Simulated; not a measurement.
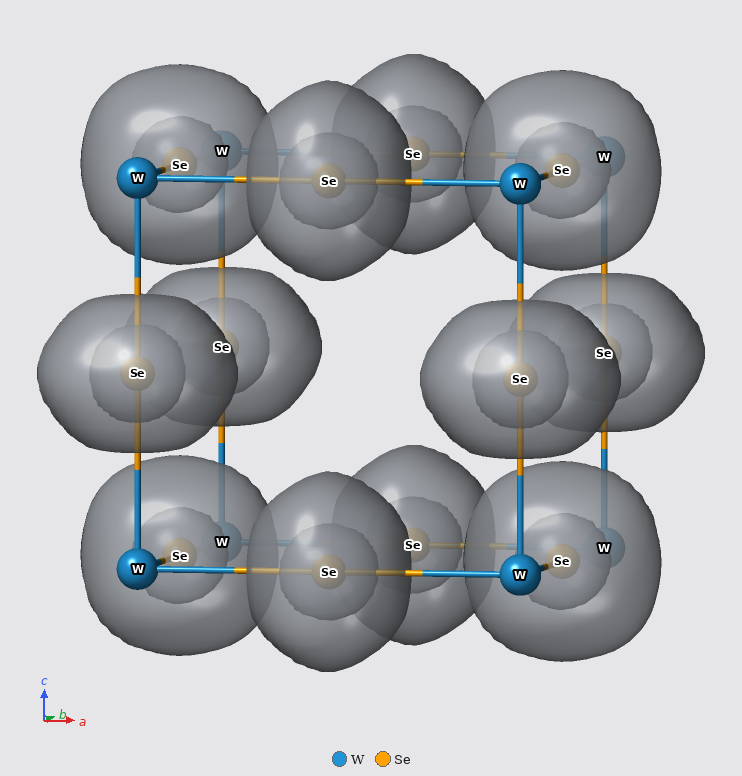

*WSe3. Isosurface of the ELF at 0.7 (grey), seen at an oblique angle. Core shells and regions of very low density are left out. Sticks mark near contacts.*

Space group Pm-3m.

Theory: DFT PBEsol, scalar-relativistic, plane waves, PAW.

```xyz
4
Lattice="4.8887 0.0000 0.0000 0.0000 4.8887 0.0000 0.0000 0.0000 4.8887" Properties=species:S:1:pos:R:3 pbc="T T T"
W     0.0000    0.0000    0.0000
Se    0.0000    0.0000    2.4443
Se    0.0000    2.4443    0.0000
Se    2.4443    0.0000    0.0000
```

**What do the ELF domains correspond to?**

The ELF exceeds this value in three regions wrapped around Se (the valence shell of each), counted in one cell of 4 atoms. Regions shared between cells count once.

Values along some short contacts:
W–Se (2.44 Å): the ELF is about 0.40 at the midpoint.

A run of the PBEsol cell relaxation behind this (4 atoms in its input) needed 26 s of wall time on 2 threads of Arm Neoverse V1, with a peak memory of 0.51 GiB. The host was shared with other jobs. The program was a development build.
